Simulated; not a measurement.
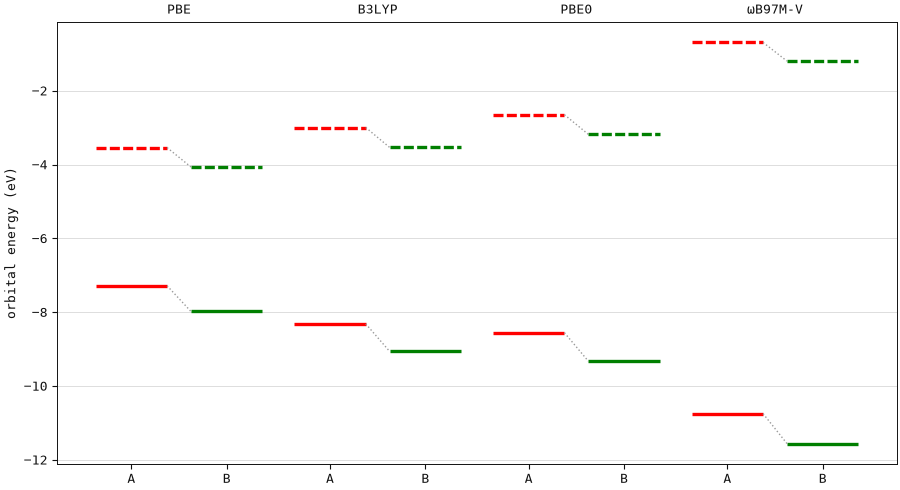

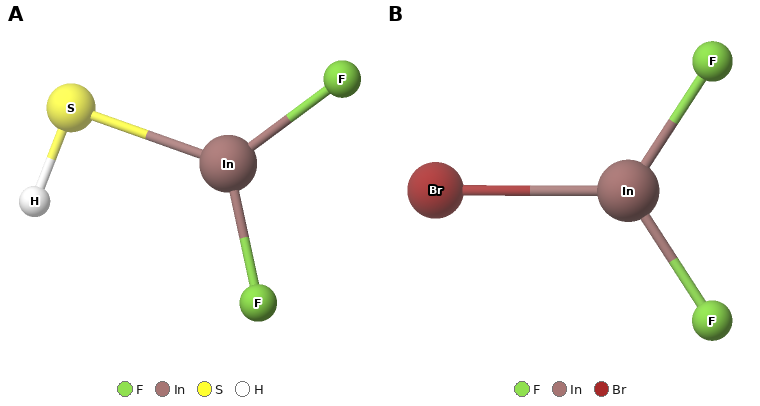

One change: A, InHSF₂ (SMILES [F][In]([F])[SH]), becomes B, InBrF₂ (SMILES [F][In]([F])[Br]). SH on In is replaced by Br. HOMO (solid) and LUMO (dashed) computed in def2-TZVPP at PBE0-D4/def2-TZVP geometries, both minima by their frequencies, gas phase.

### What does the change do to HOMO and LUMO?

PBE: the HOMO falls by 0.70 eV, the LUMO falls by 0.52 eV, and the separation goes from 3.74 to 3.91 eV. B3LYP: the HOMO falls by 0.74 eV, the LUMO falls by 0.54 eV, and the separation goes from 5.32 to 5.53 eV. PBE0: the HOMO falls by 0.77 eV, the LUMO falls by 0.53 eV, and the separation goes from 5.91 to 6.15 eV. ωB97M-V: the HOMO falls by 0.81 eV, the LUMO falls by 0.50 eV, and the separation goes from 10.06 to 10.36 eV.

### Do the functionals agree on the effect?

They agree on the direction for both levels; the HOMO shift lies between −0.81 and −0.70 eV and the LUMO shift between −0.54 and −0.50 eV, while the separations themselves differ by up to 6.4 eV between functionals.

Caveats: core potentials past krypton; spin-orbit coupling is left out, and with In it can shift these values.
